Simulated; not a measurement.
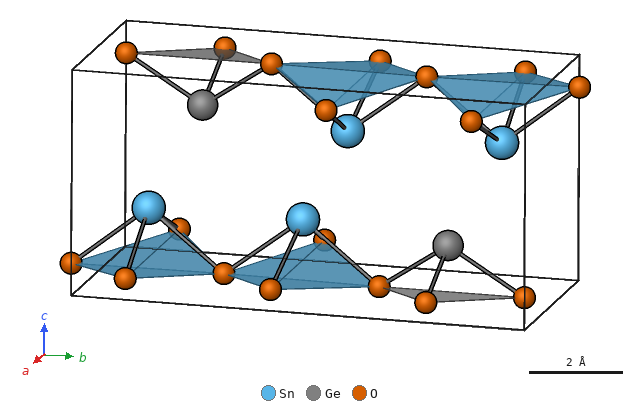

Polyhedral drawing of the structure, looking slightly off an axis. The wireframe shows the conventional unit cell. A few atoms beyond the faces are included.

Sn2GeO3, space group P2_1/m (No. 11), a = 4.248 Å, b = 10.252 Å, c = 5.063 Å, α = 90.00°, β = 90.93°, γ = 90.00°. Origin of the cell: a structure type filled with these elements by a generator (whether the compound takes this form wasn't checked). Earlier steps of the study, as a rule a relaxation of our own, may have changed the cell and positions, so they can lie some per cent off the listed ones. A calculation with the program used it as input.

This one geometry was computed with an electronic-structure code (DFT, plane waves, PAW) at three levels of theory: r2SCAN, PBE and LDA.

Which level gives the highest pressure at this volume, and what does that say about its equilibrium volume?

Highest: PBE (0.0 GPa), which points to the largest equilibrium volume. Lowest, with the smallest volume: LDA (-6.3 GPa). Levels within 0.5 GPa of each other can't be told apart.

How does the band gap change with the level of theory?

LDA: a gap of 0.89 eV, indirect; PBE: a gap of 0.91 eV, indirect; r2SCAN: a gap of 1.17 eV, indirect.

Collect the results in a table.

| level | cutoff (eV) | k-mesh of the run's cell | gap (eV) | pressure (GPa) |
| --- | --- | --- | --- | --- |
| r2SCAN | 500 | 6×4×6 | 1.17 | -3.9 |
| PBE | 420 | 6×4×6 | 0.91 | 0.0 |
| LDA | 420 | 6×4×6 | 0.89 | -6.3 |

Gaps are taken on the k-mesh, the band path or extra points of each run.

Wall-clock times with 12 atoms in the input: PBE single point, 5 min; LDA single point, 5.4 min; r2SCAN single point, 9.4 min. They ran on one thread of Arm Neoverse V2. Launch command: `dft run input.yaml --threads 1 --pin off --max-ram 2560MiB --backend cpu --events-out ev --progress --plain --runs-dir out`. Each time covers all that its run computed. The hosts were shared, so the times are rough. The program was a development build.
